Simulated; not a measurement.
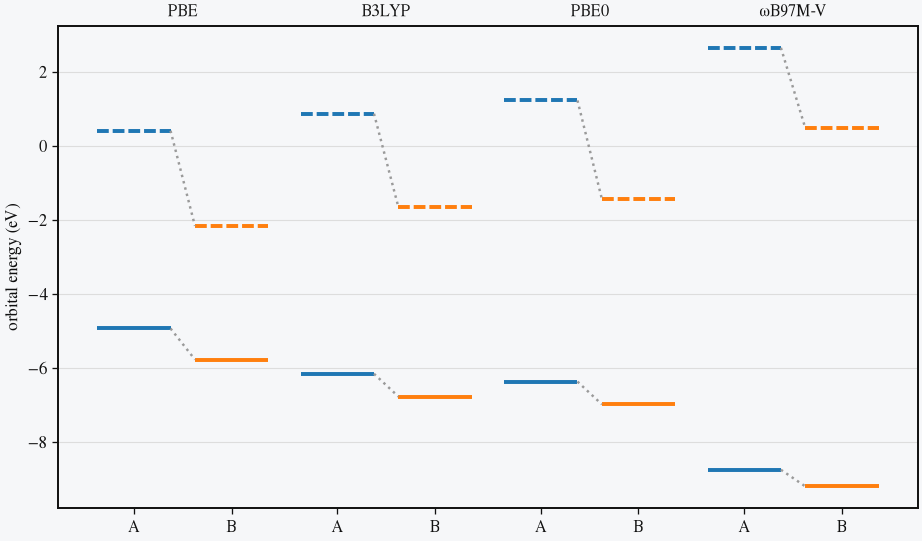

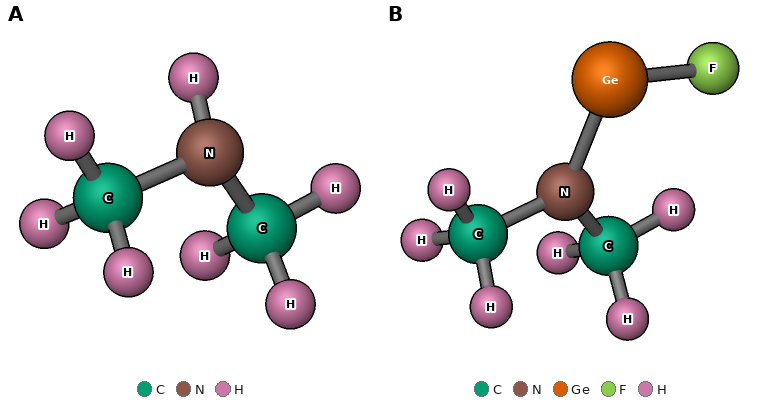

One change: A, C₂H₇N (SMILES CNC), becomes B, C₂H₆FGeN (SMILES C[N](C)[Ge][F]). H on N is replaced by GeF (bound through Ge). HOMO (solid) and LUMO (dashed) computed in def2-TZVPP at PBE0-D4/def2-TZVP geometries, both minima by their frequencies, gas phase. Empty levels above zero depend strongly on the basis.

> What does the change do to HOMO and LUMO?

PBE: the HOMO falls by 0.84 eV, the LUMO falls by 2.57 eV, and the separation goes from 5.34 to 3.61 eV. B3LYP: the HOMO falls by 0.61 eV, the LUMO falls by 2.52 eV, and the separation goes from 7.02 to 5.11 eV. PBE0: the HOMO falls by 0.61 eV, the LUMO falls by 2.66 eV, and the separation goes from 7.59 to 5.55 eV. ωB97M-V: the HOMO falls by 0.45 eV, the LUMO falls by 2.17 eV, and the separation goes from 11.40 to 9.67 eV.

> Do the functionals agree on the effect?

They agree on the direction for both levels; the HOMO shift lies between −0.84 and −0.45 eV and the LUMO shift between −2.66 and −2.17 eV, while the separations themselves differ by up to 6.1 eV between functionals.

Known limits of this run: one conformer of each flexible molecule.
